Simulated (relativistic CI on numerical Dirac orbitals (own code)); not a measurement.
Relativistic CI calculation, with input and output: Mn²⁺

Mn²⁺. Computed at this level: Dirac-Coulomb-Breit CI, KLI orbitals optimised for each configuration, model QED (radiative potential, 1s self-energy scaled to tabulated hydrogen-like ionisation energies), valence Slater integrals scaled by 0.7, multiplet model of core-to-valence dipole absorption in a parametric crystal field (relativistic CI on numerical Dirac orbitals, in-house).

**Input file**
```
atom Mn  Z=25  charge=2  electrons=23
nucleus A=55  rms_radius_fm=3.7057
hamiltonian dirac-coulomb  breit=on  qed=on  c_scale=1
orbitals kli  potential=per-configuration
slater_scale 0.7
correlation none
mixing on
configurations
  [Ar] 3d5
  [Ne] 3s2 3p5 3d6
end
absorption M2,3 T=10 lorentz=0.8 gauss=0.3
crystal_field Oh 10Dq=9300
```

Hardware: 1 CPU thread, shared host.

The program writes its results to a structured record and prints no log; tables and figures of this report are taken from that record.

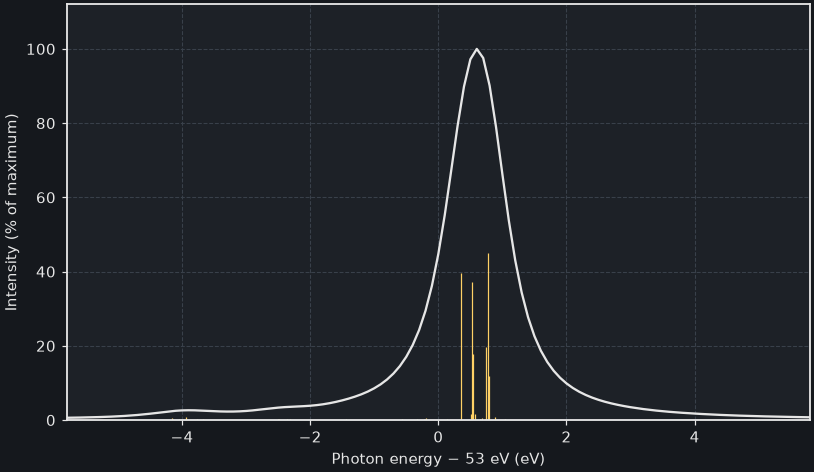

M₂,₃ X-ray absorption of Mn²⁺ (manganese, Z = 25), [Ar] 3d⁵, in a field of Oh symmetry with 10Dq = 9,300 cm⁻¹. Sticks are the strongest transitions, on a scale of their own. Multiplet model: relativistic Dirac–Coulomb–Breit theory, one configuration a step, Slater integrals scaled by 0.7, 10 K, Voigt broadening (Lorentzian 0.8 eV, Gaussian 0.3 eV full widths), computed with a radial Dirac CI code. The main maxima lie at 53.6 eV (100), heights in % of the largest; the centroid is at 53.5 eV. The ground state has S = 2.50.

**Key numbers**

```
quantity      value
 outcome  converged
CPU time     0.94 s
```

**Remarks**

Caveats: free-ion energies, so absolute edge positions are off by a few eV from solids; core and valence shell share one n, so the strongest features autoionise and are far broader and can lie several eV off in experiment.
